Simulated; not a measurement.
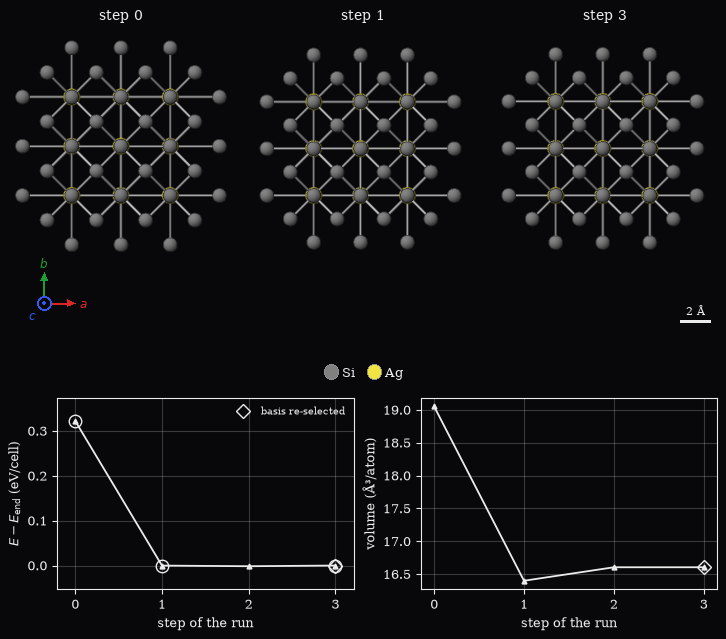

Frames of a relaxation of a crystal of Si3Ag (a generated structure, set up in Fm-3m) (coarse preliminary run), marked on the history of the run. The picture is a ball-and-stick view of the conventional cell (4 times the calculation's cell), seen along the c axis. Lengths and directions refer to the drawn axes.

Computed with an electronic-structure code, DFT PBE, scalar-relativistic, plane waves, PAW. Set-up: plane-wave cutoff 420 eV; k-point mesh 4 × 4 × 4; occupations gaussian; smearing width 0.1 eV; no spin polarisation; cell and atoms relaxed; force threshold 0.04 eV/Å; at most 70 steps.

Describe the path.

Over 2 accepted moves (3 points after the start) the energy falls by 0.322 eV per cell of the calculation. All forces vanish by symmetry, so only the cell relaxes. The pressure goes from −9.05 to −0.26 GPa. The SCF was repeated once at an unchanged geometry on a basis and grid sized afresh for the cell, which shifted the energy by 1.6 meV per cell of the calculation at most. No atom moves by more than 0.005 Å relative to the cell. The drawn cell changes as follows: a = b = c 6.730 → 6.429 Å (−4.5 %); the volume changes by −12.8 %. Near-neighbour distances that change, for instance: Ag–Si 3.365 → 3.214 Å, Ag–Si 2.914 → 2.784 Å. The space group stays Fm-3m (No. 225). Cost: 3.5 s on 1 thread of Arm Neoverse V2, with other jobs on the host, peak memory 0.31 GiB. Energy changes below include the shifts from bases selected anew. From step 0 to 1: volume −13.9 %, energy −0.322 eV per cell of the calculation. From step 1 to 3: volume +1.3 %, energy +0.1 meV per cell of the calculation.

| step | E − E(0), meV/atom | pressure, GPa | volume, Å³/atom | note |
| --- | --- | --- | --- | --- |
| 0 | 0.00 | -9.05 | 19.052 |  |
| 1 | -80.59 | 0.88 | 16.400 |  |
| 2 | -80.94 | -0.25 | 16.605 |  |
| 3 | -80.55 | -0.26 | 16.605 | same geometry, new basis |
